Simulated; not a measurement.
Input of the run:

```
crystal:
  lattice:
    - [1.55629437, 0.89852572, 5.11022198]
    - [-1.55629437, 2.69557716, 0.0]
    - [1.55629437, 4.4926286, -5.11022198]
  atoms:
    - { symbol: O, position: [0.0, 0.25, 0.25] }
    - { symbol: O, position: [0.5, 0.25, 0.75] }
    - { symbol: O, position: [0.0, 0.75, 0.75] }
    - { symbol: O, position: [0.5, 0.75, 0.25] }
    - { symbol: Na, position: [0.0, 0.5, 0.5] }
    - { symbol: Na, position: [0.5, 0.5, 0.0] }
    - { symbol: Ti, position: [0.0, 0.0, 0.0], spin: 1.0 }
    - { symbol: Ti, position: [0.5, 0.0, 0.5], spin: -1.0 }
kpoints:
  mp_grid: { grid: [4, 7, 4], shift: [0.5, 0.5, 0.5] }
magnetization:
  spin_polarized: true
scf:
  occupations: { method: cold, width: 0.0429 }
  lower_state_search: "off"
  max_iter: 200
hamiltonian:
  pseudopotentials: { kind: paw }
  xc: r2scan
  hubbard:
    projectors: all-electron-ortho-atomic
    sites: [{ species: Ti, l: d, u_eff: 3.32 }]
basis:
  ecutwfc: 500
  fft_grid_basis: typed
output:
  forces: true
  stress: true
  eigenvalues: true
  bader: true
  populations: true
  elf: true
  write_potential: true
  volumetric_format: npy
  dos:
    e_range: [-12, 8]
    de: 0.05
    projected: { site_lists: { Na: [Na], O: [O], Ti: [Ti] } }
checkpoint:
  read: saved_state
```

How will the Ti d shell be filled?

Counting eigenvalues over 0.6 as filled, Ti (atom A) has 1 filled d state (d¹), 1 up and 0 down; the eigenvalues sum to 2.2; Ti (atom B) has 1 filled d state (d¹), 0 up and 1 down; the eigenvalues sum to 2.2. The small eigenvalues come from mixing with neighbours' orbitals.

The structure was built from a prototype or by substitution, so it need not be a known phase. The atoms aren't at rest in this cell (largest force 3.6 eV/Å), so the relaxed material can differ.

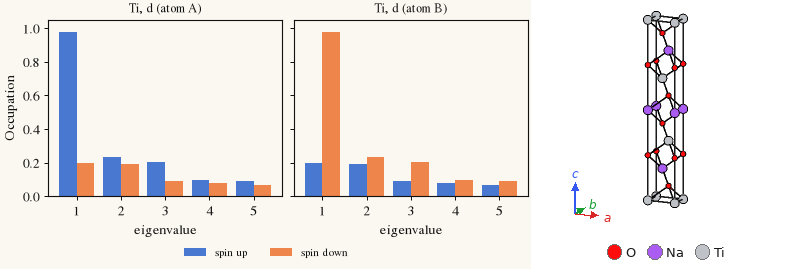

Eigenvalues of the local occupation matrix of the d shell, one panel for each unlike atom (Löwdin-orthogonalised atomic projectors). The structure is drawn too.

Source: calculation with the program.

Time and hardware: the run behind this (8 atoms in its input) took 3.1 min on one thread (processor not recorded). The program was a development build.
